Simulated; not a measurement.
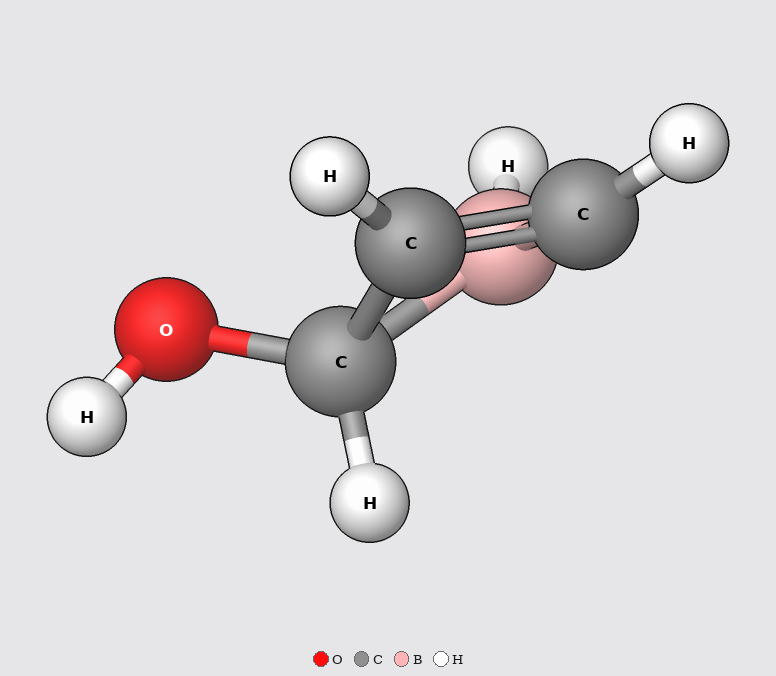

The structure as it stands in the input.

The calculation was set up as follows.

```yaml
crystal:
  periodic: [false, false, false]
  atoms:
    - {symbol: O, position_ang: [-0.856586, -0.859280, -1.460697]}
    - {symbol: C, position_ang: [-0.620616, -0.443499, -0.144716]}
    - {symbol: B, position_ang: [0.830546, -0.680134, 0.477878]}
    - {symbol: C, position_ang: [0.878169, 0.692294, 1.070961]}
    - {symbol: C, position_ang: [-0.002004, 0.911205, 0.057610]}
    - {symbol: H, position_ang: [-1.788531, -0.753069, -1.663106]}
    - {symbol: H, position_ang: [-1.456301, -0.627223, 0.530151]}
    - {symbol: H, position_ang: [1.686407, -1.441051, 0.148117]}
    - {symbol: H, position_ang: [1.514149, 1.384263, 1.600496]}
    - {symbol: H, position_ang: [-0.102233, 1.765396, -0.613792]}
basis:
  gaussian: {orbitals: def2-SVP}
hamiltonian: {xc: {name: r2SCAN}}
md: {timestep: 2 fs, n_steps: 20, ensemble: nvt_langevin, temperature: 1000, initial_velocities: maxwell_boltzmann, friction: 0.01, seed: 544}
```

It was started with:

```sh
dft run in.yaml --threads 2 --pin off --events-out ev --progress --plain --max-ram 4352MiB
```

Output (its end):

```
mean field -5904.79415231 eV, -216.9971826843 hartree, gradient 2.5e-5 eV, S^2 0.000000; 1 other end points of the search recorded, 0 dependent functions left out
the calculation of the forces begins
reference -5904.79416216 eV, -216.9971830462 hartree; 18, 18 occupied and 77, 77 virtual orbitals, 1061 factors
md step    20: t =    40.00 fs  T =   679.0 K  F+E_penalty+E_count = -5904.79415231 eV  E_kin = 0.877726 eV  (29 SCF iters)
Total energy: -5904.79416216 eV, -216.9971830462 hartree
Atom 0 at    -1.120511    -1.065081    -1.315497 Å, force    -3.868770    -0.563383     0.522067 eV/Å
Atom 1 at    -0.807751    -0.534548    -0.028140 Å, force     1.340376     0.646493     0.436696 eV/Å
Atom 2 at     0.757321    -0.729051     0.452884 Å, force     1.006000    -1.470220    -0.055942 eV/Å
Atom 3 at     1.061031     0.777795     0.509494 Å, force    -0.052815    -1.307509     1.352131 eV/Å
Atom 4 at    -0.187811     0.910928     0.010384 Å, force    -0.852069     1.461708    -2.448693 eV/Å
Atom 5 at    -2.192059    -1.309792    -1.355662 Å, force     4.253313     1.094712     0.274090 eV/Å
Atom 6 at    -1.521367    -0.809989     0.766138 Å, force    -0.201144     0.421876    -0.130310 eV/Å
Atom 7 at     1.455513    -1.806543     0.526315 Å, force    -0.664143     1.215227    -0.375416 eV/Å
Atom 8 at     1.814028     1.555151     0.707627 Å, force    -0.202011    -0.337860    -0.129765 eV/Å
Atom 9 at    -0.396785     1.874312    -0.594364 Å, force    -0.758737    -1.161044     0.555141 eV/Å
Dipole moment:    -0.369276     0.185545     0.099473 e Å
```

Self-consistency was reached.

Run time: the calculation behind this (10 atoms in its input) needed 58 s (wall time) on 2 threads of Arm Neoverse V1. The host was shared with other jobs. The program was a development build.
